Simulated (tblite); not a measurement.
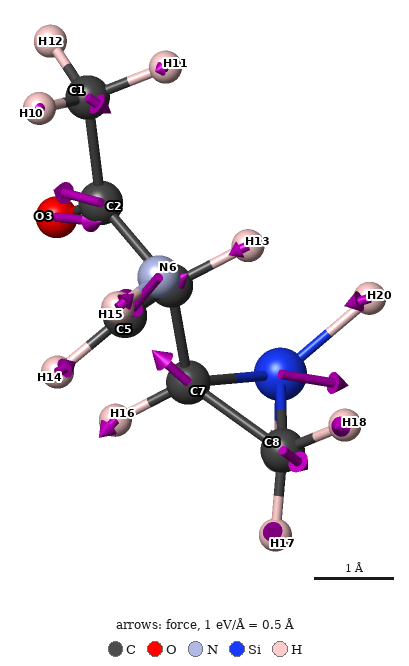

Starting geometry of C6H11NOSi with the computed forces as purple arrows. The picture is a ball-and-stick view, seen from a free direction.

The calculation used GFN2-xTB geometry optimisation, gas phase (tblite 0.8.0). 

> Is this structure relaxed? If not, where do the atoms go?

It isn't relaxed: the largest force vector, on O atoms, is 2.09 eV/Å. The final displacements have little in common with the starting forces (cosine between the two patterns 0.15). The energy falls by 0.603 eV in 159 geometry steps. The O atom moves most after the best rigid fit: 1.04 Å. By element the largest moves are O 1.04 Å, H 0.71 Å, C 0.40 Å, Si 0.19 Å, N 0.12 Å. Among the contacts that change: C–Si 1.841 → 1.889 Å, C–C 1.491 → 1.532 Å, H–Si 1.487 → 1.448 Å, C–N 1.287 → 1.256 Å. Among the angles between lasting bonds that change: C–Si–H 105.3° → 117.5°, C–Si–H 105.7° → 116.2°, Si–C–H 112.5° → 121.8°. Among other motions, torsion angles change about C–C by about 25°, C–C by about 25°.

The GFN2-xTB geometry optimisation behind this (20 atoms in its input) took 2.1 s (wall time) on one thread of Arm Neoverse N1, with a peak memory of 0.18 GiB. The host was shared with other jobs, which can slow a run.
